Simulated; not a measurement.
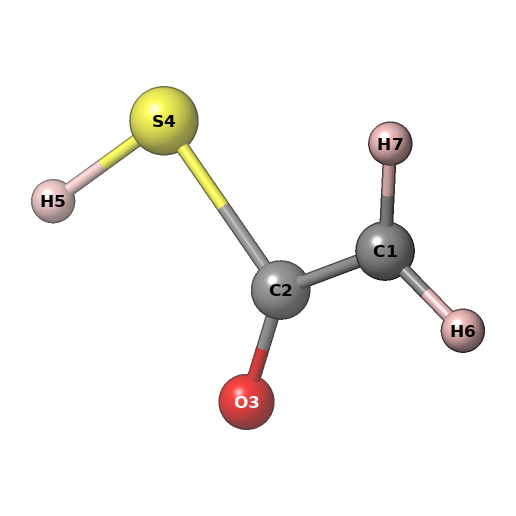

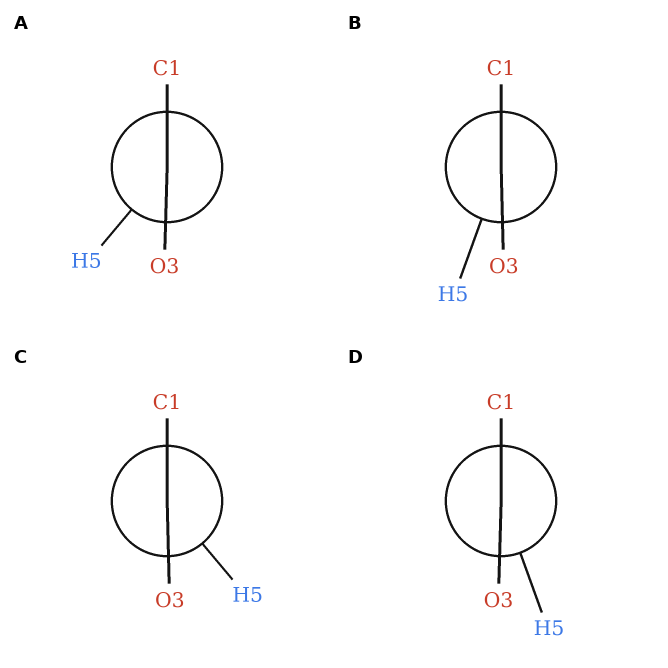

Atoms fade into the background with distance from the viewer. Bonds that would overlap in a projection are set slightly apart. Charge −1, singlet. The computed structure is the end point of a PBE-D4/def2-SVPD optimisation. No frequency run is at hand to confirm it as a minimum.

**Which Newman projection shows the view along C2–S4, with C2 in front?**

B. The torsion angle O3–C2–S4–H5 is 22°, synperiplanar.

Cost: a run of the calculation behind this (7 atoms in its input) took 37 s of wall time on 2 threads of Intel Xeon Platinum 8259CL. The host was shared, and the program was a development build.
